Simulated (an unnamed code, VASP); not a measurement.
# AlHNF (H-AlN-F chair bilayer, AB): VASP beside the unnamed code, part 2 of 2

Aim: how closely do two programs agree when they are given the same cell, functional and k mesh?

VASP 6.6.1 and the unnamed code.

So far: Starting point; the unnamed code: band structure, PBE.

## (3) VASP: band structure, PBE

Level of this step: PBE; plane waves and PAW (F, N, Al, H) (VASP).

The same cell, functional, mesh and smearing now go to VASP, with its own data sets and cutoff.

Lines of VASP's logs that name or quote its potential files are left out.

Input file INCAR:

```
SYSTEM = AlHNF
PREC = Normal
ENCUT = 520
EDIFF = 1E-06
NELM = 120
ISMEAR = -1
SIGMA = 0.05
LREAL = .FALSE.
ALGO = Fast
GGA = PE
NBANDS = 36
LORBIT = 11
LWAVE = .FALSE.
LCHARG = .TRUE.
IDIPOL = 3
LDIPOL = .TRUE.
DIPOL = 0.5 0.5 0.498
LVHAR = .TRUE.
LVACPOTAV = .TRUE.
LELF = .TRUE.
NEDOS = 1500
```

Input file POSCAR:

```
AlHNF
1.0
    3.1934138176      0.0000000000      0.0000000000
   -1.5967069088      2.7655774909      0.0000000000
    0.0000000000      0.0000000000     27.3800000000
F N Al H
2 2 2 2
Direct
    0.6666666667      0.3333333333      0.3232560544
    0.0000000000      0.0000000000      0.5403256715
    0.6666666667      0.3333333333      0.3777733200
    0.0000000000      0.0000000000      0.5948606790
    0.3333333333      0.6666666667      0.3990935573
    0.6666666667      0.3333333333      0.6161843780
    0.3333333333      0.6666666667      0.4569381835
    0.6666666667      0.3333333333      0.6740371118
```

Input file KPOINTS:

```
Automatic mesh
0
Gamma
12 12 1
0 0 0
```

Input file KPOINTS_OPT:

```
Line mode
14
Line-mode
Reciprocal
  0.00000000   0.00000000   0.00000000 GAMMA
  0.50000000   0.00000000   0.00000000 M

  0.50000000   0.00000000   0.00000000 M
  0.33333333   0.33333333   0.00000000 K

  0.33333333   0.33333333   0.00000000 K
  0.00000000   0.00000000   0.00000000 GAMMA
```

The projector-augmented-wave data sets are F, N, Al and H (PBE family, release 64).

Command:

```
mpirun -np 4 vasp_std
```

Numbers of over 12 decimals in the logs are rounded to 6 here.

Output:

```text
[banner, memory and clock lines left out]
running    4 mpi-ranks, on    1 nodes
 distrk:  each k-point on    4 cores,    1 groups
 distr:  one band on    1 cores,    4 groups

 POSCAR found type information on POSCAR F N AlH
 POSCAR found :  4 types and       8 ions
 LDA part: xc-table for (Slater+PW92), standard interpolation
 POSCAR, INCAR and KPOINTS ok, starting setup
 FFT: planning ... GRIDC
 FFT: planning ... GRID_SOFT
 FFT: planning ... GRID
 WAVECAR not read
 entering main loop
       N       E                     dE             d eps       ncg     rms          rms(c)
DAV:   1     0.219139130860E+03    0.21914E+03   -0.12162E+04  1368   0.697E+02
DAV:   2    -0.136831262556E+02   -0.23282E+03   -0.20999E+03  1856   0.178E+02
DAV:   3    -0.406807041011E+02   -0.26998E+02   -0.26550E+02  1740   0.646E+01
DAV:   4    -0.411129121258E+02   -0.43221E+00   -0.43182E+00  1588   0.102E+01
DAV:   5    -0.411189599961E+02   -0.60479E-02   -0.60477E-02  1676   0.110E+00    0.126E+01
RMM:   6    -0.382843086759E+02    0.28347E+01   -0.32492E+00  1547   0.657E+00    0.603E+00
RMM:   7    -0.379189864035E+02    0.36532E+00   -0.10035E+00  1658   0.456E+00    0.270E+00
RMM:   8    -0.378951726930E+02    0.23814E-01   -0.12153E-01  1727   0.156E+00    0.104E+00
RMM:   9    -0.378985388401E+02   -0.33661E-02   -0.19440E-02  1623   0.793E-01    0.239E-01
RMM:  10    -0.378986790778E+02   -0.14024E-03   -0.25160E-03  1716   0.277E-01    0.816E-02
RMM:  11    -0.378986804778E+02   -0.14000E-05   -0.78368E-04  1791   0.142E-01    0.485E-02
RMM:  12    -0.378986376252E+02    0.42853E-04   -0.17104E-04  1845   0.583E-02    0.137E-02
RMM:  13    -0.378987374103E+02   -0.99785E-04   -0.58591E-05  1844   0.329E-02    0.153E-02
RMM:  14    -0.378988409094E+02   -0.10350E-03   -0.23586E-05  1883   0.192E-02    0.460E-03
RMM:  15    -0.378989049034E+02   -0.63994E-04   -0.48654E-06  1831   0.916E-03    0.253E-03
RMM:  16    -0.378989600599E+02   -0.55156E-04   -0.27060E-06  1687   0.533E-03    0.170E-03
RMM:  17    -0.378989866689E+02   -0.26609E-04   -0.70385E-07  1625   0.302E-03    0.170E-03
RMM:  18    -0.378990028444E+02   -0.16176E-04   -0.34489E-07  1594   0.188E-03    0.979E-04
RMM:  19    -0.378990072586E+02   -0.44142E-05   -0.96544E-08  1512   0.117E-03    0.778E-04
RMM:  20    -0.378990098045E+02   -0.25458E-05   -0.16808E-08  1299   0.650E-04    0.660E-04
RMM:  21    -0.378990109949E+02   -0.11905E-05   -0.17791E-08  1312   0.704E-04    0.657E-04
RMM:  22    -0.378990115767E+02   -0.58177E-06   -0.12799E-09  1184   0.485E-04
|                                                                             |
|           W    W    AA    RRRRR   N    N  II  N    N   GGGG   !!!           |
|           W    W   A  A   R    R  NN   N  II  NN   N  G    G  !!!           |
|           W    W  A    A  R    R  N N  N  II  N N  N  G       !!!           |
|           W WW W  AAAAAA  RRRRR   N  N N  II  N  N N  G  GGG   !            |
|           WW  WW  A    A  R   R   N   NN  II  N   NN  G    G                |
|           W    W  A    A  R    R  N    N  II  N    N   GGGG   !!!           |
|                                                                             |
|     Did not find any points to average over, which means that no vacuum     |
|     field-free region was found. Please increase the size of  your cell     |
|     in the dimension of the dipole correction to obtain accurate            |
|     workfunction values.                                                    |
|                                                                             |

   1 F= -.37899012E+02 E0= -.37899012E+02  d E =-.719057E-10
 Start KPOINTS_OPT (optional k-point list driver)
k-point batch [1-19\42]
       N       E                     dE             ncg
DAV:   1    -0.222782337627E+04   -0.15921E+05     1368
DAV:   2    -0.649301845375E+04   -0.42652E+04     1800
DAV:   3    -0.701835743794E+04   -0.52534E+03     1804
DAV:   4    -0.702696643655E+04   -0.86090E+01     1620
DAV:   5    -0.702709557731E+04   -0.12914E+00     1764
DAV:   6    -0.702709807495E+04   -0.24976E-02     1640
DAV:   7    -0.702709818717E+04   -0.11222E-03     1896
DAV:   8    -0.702709818874E+04   -0.15629E-05     1416
DAV:   9    -0.702709818881E+04   -0.77994E-07      956
[...]
k-point batch [39-42\42]
       N       E                     dE             ncg
DAV:   1     0.147138806775E+05   -0.58780E+03      288
DAV:   2     0.137917340276E+05   -0.92215E+03      348
DAV:   3     0.136675145003E+05   -0.12422E+03      360
DAV:   4     0.136655439677E+05   -0.19705E+01      316
DAV:   5     0.136655100024E+05   -0.33965E-01      368
DAV:   6     0.136655093549E+05   -0.64753E-03      344
DAV:   7     0.136655093257E+05   -0.29116E-04      416
DAV:   8     0.136655093257E+05   -0.45475E-07      256
```

Parts of OUTCAR (step 3):

```text
ion  position               nearest neighbor table
   1  0.667  0.333  0.323-   3 1.49
   2  0.000  0.000  0.540-   4 1.49
   3  0.667  0.333  0.378-   1 1.49   5 1.93   5 1.93   5 1.93
   4  0.000  0.000  0.595-   2 1.49   6 1.93   6 1.93   6 1.93
   5  0.333  0.667  0.399-   7 1.58   3 1.93   3 1.93   3 1.93
   6  0.667  0.333  0.616-   8 1.58   4 1.93   4 1.93   4 1.93
   7  0.333  0.667  0.457-   5 1.58
   8  0.667  0.333  0.674-   6 1.58

  LATTYP: Found a hexagonal cell.
 ALAT       =     3.1934138176
 C/A-ratio  =     8.5738966397

 Subroutine GETGRP returns: Found  6 space group operations
 (whereof  6 operations were pure point group operations)

The static configuration has the point symmetry C_3v.

 Found     19 irreducible k-points:

   k-points           NKPTS =     19   k-points in BZ     NKDIM =     19   number of bands    NBANDS=     36

   dimension x,y,z NGX =    18 NGY =   18 NGZ =  160
   dimension x,y,z NGXF=    36 NGYF=   36 NGZF=  320

   ENCUT  =  520.0 eV  38.22 Ry    6.18 a.u.   5.94  5.94 50.91*2*pi/ulx,y,z

   NELECT =      32.0000    total number of electrons

 k-points in reciprocal lattice and weights: Automatic mesh
   0.00000000  0.00000000  0.00000000       0.007
   0.08333333  0.00000000  0.00000000       0.042
   0.16666667  0.00000000  0.00000000       0.042
   0.25000000  0.00000000  0.00000000       0.042
   0.33333333  0.00000000  0.00000000       0.042
   0.41666667  0.00000000  0.00000000       0.042
   0.50000000  0.00000000  0.00000000       0.021
   0.08333333  0.08333333  0.00000000       0.042
   0.16666667  0.08333333  0.00000000       0.083
[...]
0.33333333  0.25000000  0.00000000       0.083
   0.33333333  0.33333333  0.00000000       0.014

 dipolmoment           0.000000      0.000000     -0.016403 electrons x Angstroem

 average (electrostatic) potential at core
       1 -83.6228       2 -83.8033       3 -72.8839       4 -73.0521       5 -82.6601
       6 -82.8327       7 -37.7040       8 -37.8608

 E-fermi :  -3.3666

 k-point     1 :       0.0000    0.0000    0.0000
  band No.  band energies     occupation
    ...
     12      -6.5578      2.00000
     13      -5.0354      2.00000
     14      -5.0353      2.00000
     15      -4.8584      2.00000
     16      -4.8583      2.00000
     17      -1.3900      0.00000
     18      -1.0586      0.00000
     19       0.5946      0.00000
     20       0.9373      0.00000
     21       2.9204      0.00000
    ...

 k-point     2 :       0.0833    0.0000    0.0000
  band No.  band energies     occupation
    ...
     12      -6.5280      2.00000
     13      -5.1981      2.00000
     14      -5.0727      2.00000
     15      -5.0197      2.00000
     16      -4.8956      2.00000
     17      -1.2685      0.00000
     18      -0.9157      0.00000
     19       0.8200      0.00000
     20       1.1418      0.00000
     21       3.0277      0.00000
    ...

 k-point     3 :       0.1667    0.0000    0.0000
  band No.  band energies     occupation
    ...
     12      -6.4902      2.00000
     13      -5.4992      2.00000
     14      -5.3132      2.00000
     15      -5.1702      2.00000
     16      -4.9927      2.00000
     17      -1.0213      0.00000
     18      -0.6659      0.00000
     19       1.3783      0.00000
     20       1.6653      0.00000
     21       3.2969      0.00000
    ...

  Total        0.0597492      0.0597492      0.0634910      0.0000000      0.0000000     -0.0000000
  in kB        0.3958840      0.3958840      0.4206766      0.0000000      0.0000000     -0.0000000
  external PRESSURE =       0.4041482 kB  Pullay stress =       0.0000000 kB

  energy-cutoff  :      520.00
  volume of cell :      241.81
      direct lattice vectors                 reciprocal lattice vectors
     3.193413818  0.000000000  0.000000000     0.313144508  0.180794066  0.000000000
    -1.596706909  2.765577491  0.000000000     0.000000000  0.361588132  0.000000000
     0.000000000  0.000000000 27.380000000     0.000000000  0.000000000  0.036523009

 POSITION                                       TOTAL-FORCE (eV/Angst)
 -----------------------------------------------------------------------------------
      1.59671      0.92186      8.85075         0.000000     -0.000000     -0.009749
      0.00000      0.00000     14.79412         0.000000      0.000000      0.008968
      1.59671      0.92186     10.34343        -0.000000     -0.000000     -0.005269
      0.00000      0.00000     16.28729        -0.000000     -0.000000      0.013859
     -0.00000      1.84372     10.92718         0.000000     -0.000000     -0.014464
      1.59671      0.92186     16.87113         0.000000      0.000000      0.003848
     -0.00000      1.84372     12.51097         0.000000     -0.000000     -0.007895
      1.59671      0.92186     18.45514         0.000000     -0.000000      0.010702
 -----------------------------------------------------------------------------------
    total drift:                                0.000028      0.000027      0.001613

  FREE ENERGIE OF THE ION-ELECTRON SYSTEM (eV)
  ---------------------------------------------------
  free  energy   TOTEN  =       -37.8990115767 eV

  energy  without entropy=      -37.8990115766  energy(sigma->0) =      -37.89901158

 vacuum level on the upper side and lower side of the slab         3.172         3.508

 total charge
# of ion       s       p       d       tot
------------------------------------------
    1        1.755   4.236   0.000   5.991
    2        1.756   4.236   0.000   5.992
    3        1.245   2.456   0.000   3.701
    4        1.245   2.456   0.000   3.701
    5        0.387   0.430   0.000   0.817
    6        0.386   0.430   0.000   0.816
    7        0.547   0.007   0.000   0.554
    8        0.547   0.007   0.000   0.554
--------------------------------------------------
tot          7.868  14.259   0.000  22.127

[... 3 further parts left out ...]
```

## (4) Differences

Known differences besides the PAW data sets themselves: the cutoff is 420 eV in the unnamed code and 520 eV in VASP (PREC = Normal); VASP leaves aspherical gradient terms in its spheres out (LASPH is not set), the unnamed code keeps them. Total energies have different zeros and are not compared.

The two programs side by side:

```
                     quantity  unnamed  VASP  difference
gap over the path points (eV)   3.099  3.019      +0.080
```

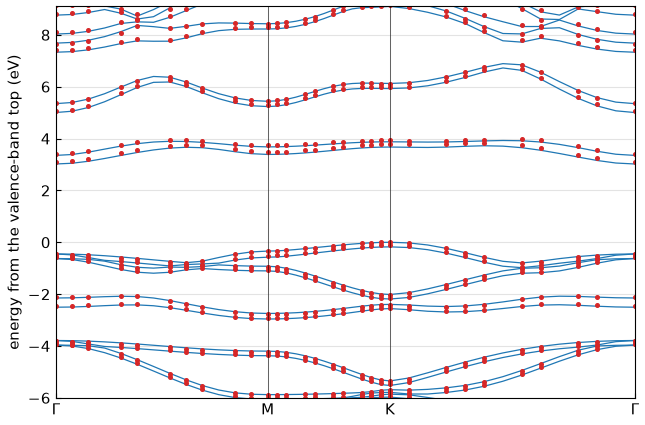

Bands from VASP (lines) and levels from the unnamed code (dots). Dots without a line are higher empty bands that the VASP plot leaves out.

Levels at points of the path, from each program's valence-band top (eV; 4 filled, then empty):

```
k (reciprocal lattice)                                 unnamed                                    VASP
     0.000 0.000 0.000  -0.59 -0.59 -0.47 -0.47 3.10 3.40 5.07  -0.63 -0.63 -0.45 -0.45 3.02 3.35 5.00
     0.038 0.000 0.000  -0.62 -0.59 -0.51 -0.48 3.13 3.44 5.12  -0.66 -0.64 -0.49 -0.46 3.05 3.38 5.05
     0.077 0.000 0.000  -0.73 -0.62 -0.61 -0.50 3.21 3.53 5.26  -0.77 -0.66 -0.59 -0.48 3.12 3.48 5.20
     0.154 0.000 0.000  -1.01 -0.89 -0.70 -0.59 3.43 3.77 5.75  -1.05 -0.86 -0.74 -0.57 3.35 3.71 5.69
     0.192 0.000 0.000  -1.11 -0.98 -0.76 -0.64 3.55 3.87 6.02  -1.16 -0.96 -0.80 -0.62 3.46 3.80 5.97
     0.269 0.000 0.000  -1.10 -0.96 -0.87 -0.76 3.73 3.96 6.24  -1.16 -0.96 -0.91 -0.73 3.63 3.89 6.18
     0.308 0.000 0.000  -1.01 -0.93 -0.86 -0.81 3.77 3.94 6.07  -1.06 -0.97 -0.86 -0.79 3.66 3.89 6.01
     0.346 0.000 0.000  -0.97 -0.88 -0.86 -0.72 3.75 3.91 5.83  -1.01 -0.94 -0.83 -0.73 3.65 3.85 5.76
     0.423 0.000 0.000  -1.04 -0.93 -0.63 -0.45 3.59 3.80 5.43  -1.08 -0.90 -0.69 -0.46 3.49 3.75 5.37
     0.462 0.000 0.000  -1.06 -0.94 -0.55 -0.36 3.51 3.75 5.33  -1.10 -0.92 -0.60 -0.37 3.42 3.70 5.27
```

At this near-relaxed geometry the largest component of a force difference is 205 meV/Å. Among the levels compared (up to four filled and three empty ones at each point), filled levels agree within 62 meV and empty ones within 115 meV.

## (5) Further runs

The difference is large enough to ask for its cause, so further runs change the set-up of one program at a time, as the table lists.

```
                                        run  r.m.s. force difference (meV/Å)
                                   as above                               81
  unnamed's larger PAW set (cutoff 1300 eV)                               83
norm-conserving potentials (cutoff 1320 eV)                               43
```

Wall times of the further runs, in the table's order: the unnamed code 50 s and the unnamed code 38 s, on 4 threads of Arm Neoverse V1, shared host.

## (6) Results

- r.m.s. force difference (band structure, PBE): 81 meV/Å
- difference in gap over the path points (band structure, PBE): 0.080 eV

**Reading.** The r.m.s. force difference is 81 meV/Å (band structure, PBE), beyond the 12 meV/Å picked in this series as the mark of a large difference. For band structure, PBE: norm-conserving potentials (cutoff 1320 eV) cuts the r.m.s. force difference from 81 to 43 meV/Å; whether that points to the cause isn't shown, since only the unnamed code's side was varied. Differences of this kind measure data sets and numerical settings, not the functional's error against experiment.

[Lines on the potential files, build, host, timing and source positions are cut from VASP's logs without a mark.]

[Logs are printed without paths, hosts, clocks, repeated set-up lines and the standing remarks that a program may print on its own settings, such as how far it seeks lower states.]

[Hosts, paths, dates, database ids (printed as entryN), source tags and the programs' standing remarks are cut or masked in the printed files.]
